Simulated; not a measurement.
A series of calculations on Si2NH6Br

## 1. Relaxation

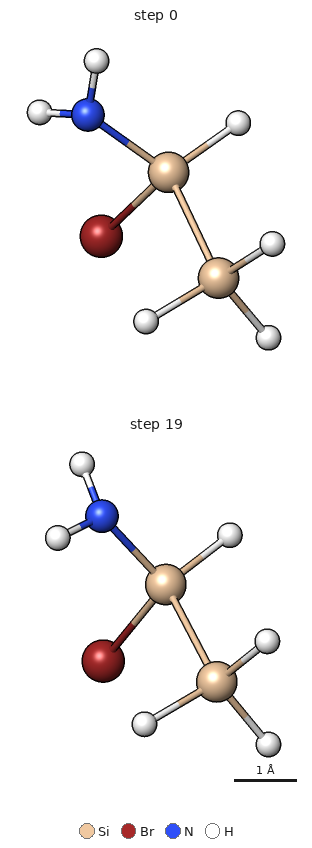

The structure of Si2NH6Br before (top) and after (bottom) a relaxation, at one scale.

Style: ball-and-stick. Shown from a free direction.

The run was meant to prepare an end point of a later path (reaction) calculation, from a guessed geometry; whether the relaxed structure still is that end point isn't judged here.

Computed with RKS PBE0-D4/def2-SVP. Settings: no spin polarisation; force threshold 0.03 eV/Å; at most 50 steps.

Question: Summarise the run.

Answer: Over 15 accepted moves (19 points after the start) the energy falls by 24.4 kJ/mol. Largest force component: 0.47 eV/Å at the start, 0.018 eV/Å at the end. The line search rejected the trial steps at points 7, 11, 15, 18 of the run, counted from 0. The largest move after the best rigid fit is that of an H atom, 1.27 Å. By element the largest moves are H 1.27 Å, N 0.26 Å, Br 0.26 Å, Si 0.16 Å. Among the contacts that change: Br–Si 2.289 → 2.266 Å, H–Si 1.500 → 1.489 Å, N–Si 1.724 → 1.719 Å, Si–Si 2.343 → 2.338 Å. Among the angles between lasting bonds that change: Br–Si–N 99.6° → 114.9°, Si–N–H 111.2° → 119.8°, N–Si–H 115.4° → 107.6°.

## 2. Relaxation

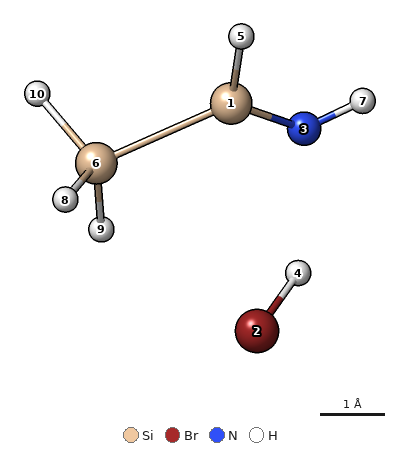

Starting structure of Si₂NH₆Br. Style: ball-and-stick. Shown face on.

The run was meant to prepare an end point of a later path (reaction) calculation, from a guessed geometry; whether the relaxed structure still is that end point isn't judged here.

These are results of RKS PBE0-D4/def2-SVP, not measurements.

Input file:
```yaml
crystal:
  periodic: [false, false, false]
  atoms:
    - { symbol: Si, position_ang: [-0.872034, -0.432609, -0.579755] }
    - { symbol: Br, position_ang: [2.460912, 0.902936, -1.012597] }
    - { symbol: "N", position_ang: [0.067659, -1.713393, -0.870055] }
    - { symbol: H, position_ang: [2.040641, -0.517571, -0.984453] }
    - { symbol: H, position_ang: [-2.114337, -0.105237, -1.357324] }
    - { symbol: Si, position_ang: [-0.415821, 0.856212, 1.315046] }
    - { symbol: H, position_ang: [-0.138637, -2.329499, -1.657098] }
    - { symbol: H, position_ang: [-0.365785, 2.304846, 0.961958] }
    - { symbol: H, position_ang: [0.871256, 0.391597, 1.90067] }
    - { symbol: H, position_ang: [-1.533854, 0.642519, 2.283708] }
basis:
  gaussian: { orbitals: def2-SVP }
hamiltonian:
  xc: pbe0
  dispersion: d4
relax:
  f_tol: 0.03
  max_steps: 50
```

Launched with:
```bash
dft run input.yaml --threads 2 --pin off --max-ram 3072MiB --backend cpu --events-out ev --progress --plain --runs-dir out
```

> What does the optimiser find from here?

The largest move after the best rigid fit is that of H4, 1.91 Å. By element the largest moves are H 1.91 Å, Br 1.48 Å, Si 0.89 Å, N 0.24 Å. Some distances before and after: Br2–H4 1.482 → 3.713 Å, Si1–Br2 3.617 → 2.265 Å, N3–H4 2.310 → 1.014 Å, Si1–N3 1.615 → 1.720 Å. New bonds form, among them: N3–H4 (2.31 → 1.01 Å), Si1–Br2 (3.62 → 2.26 Å). Bonds break, among them: Br2–H4 (1.48 → 3.71 Å). Among the angles between lasting bonds that change: N3–Si1–H5 124.1° → 107.4°, N3–Si1–Si6 118.0° → 109.0°, Si1–Si6–H10 107.5° → 110.9°. After 27 geometry steps the energy has fallen by 3.198 eV. Largest force component: 0.89 eV/Å at the start, 0.019 eV/Å at the end. The run took 52 s on 2 threads of Intel(R) Xeon(R) 6975P-C (Granite Rapids), on a shared host, peak memory 0.29 GiB.

History of the run:

| step | E − E(0), eV | largest force component, eV/Å |
| --- | --- | --- |
| 0 | 0.0000 | 0.8871 |
| 1 | -0.0642 | 0.5070 |
| 2 | -0.1440 | 0.7161 |
| 3 | -0.2205 | 0.5417 |
| 4 | -0.3068 | 0.3641 |
| 5 | -0.3916 | 0.5958 |
| 6 | -0.5204 | 0.6949 |
| 7 | -0.6125 | 0.5541 |
| 8 | -0.7131 | 0.3457 |
| 9 | -0.8081 | 0.6420 |
| 10 | -0.8244 | 1.6205 |
| 11 | -0.9040 | 0.7025 |
| 12 | -0.9310 | 0.4218 |
| 13 | -0.9615 | 0.2641 |
| 14 | -1.1257 | 0.6803 |
| 15 | -1.4456 | 0.6203 |
| 16 | -1.8540 | 0.6514 |
| 17 | -2.2035 | 0.7883 |
| 18 | -2.5165 | 0.7615 |
| 19 | -2.7518 | 0.6195 |
| 20 | -2.9100 | 0.5634 |
| 21 | -3.0467 | 0.4210 |
| 22 | -3.1116 | 0.3192 |
| 23 | -3.1594 | 0.2585 |
| 24 | -3.1844 | 0.1703 |
| 25 | -3.1915 | 0.1471 |
| 26 | -3.1967 | 0.1190 |
| 27 | -3.1975 | 0.0193 |

The structure at the end:

```xyz
10

Si   -0.1653    0.0577   -0.8226
Br    1.3518    1.3744   -1.8680
N     0.2484   -1.6101   -0.7591
H     1.0209   -1.9146   -0.1764
H    -1.4116    0.1776   -1.6292
Si   -0.2985    0.8930    1.3574
H     0.1850   -2.1780   -1.5976
H    -0.4987    2.3724    1.3358
H     0.9889    0.5782    2.0524
H    -1.4209    0.2490    2.1074
```

After the run, drawn alike:

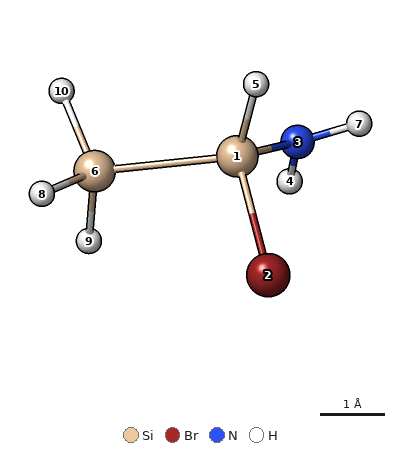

Limits of the set-up: the start holds two separate molecules, 2.3 Å apart at their closest, whose relative position is a soft coordinate.

## 3. Path

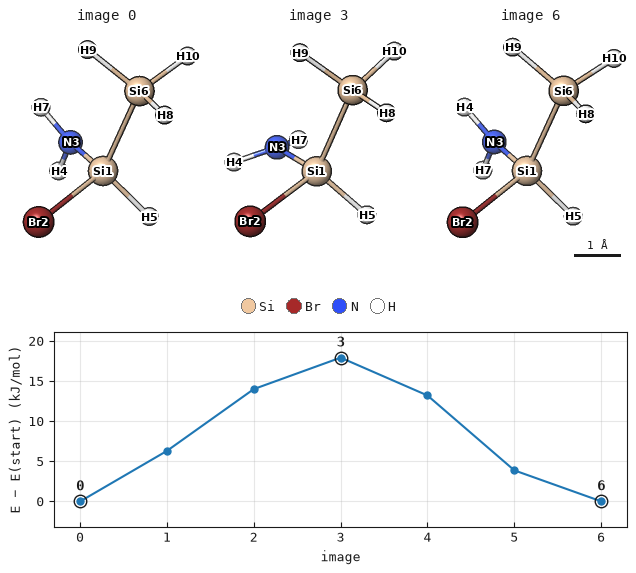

NEB run on Si2NH6Br. Images are numbered from 0 (start) to 6 (end). Style: ball-and-stick. Shown from a free direction.

These are results of RKS PBE0-D4/def2-SVP, not measurements. Run with 5 movable images; climbing image; force threshold 0.05 eV/Å; iteration limit 60; starting path through a guess of the saddle point.

### What happens along the path, and what is the barrier?

The two ends have the same energy, and the highest point, image 3, lies 17.9 kJ/mol above the start. No bond forms or breaks between the ends. Bond angles that change up to the highest image, for instance: Br2–Si1–N3 114.9° → 106.3°, N3–Si1–H5 107.6° → 113.4°. The band is converged. At the top, the vibrational analysis gives one imaginary mode (252i cm⁻¹), as a transition state must have.
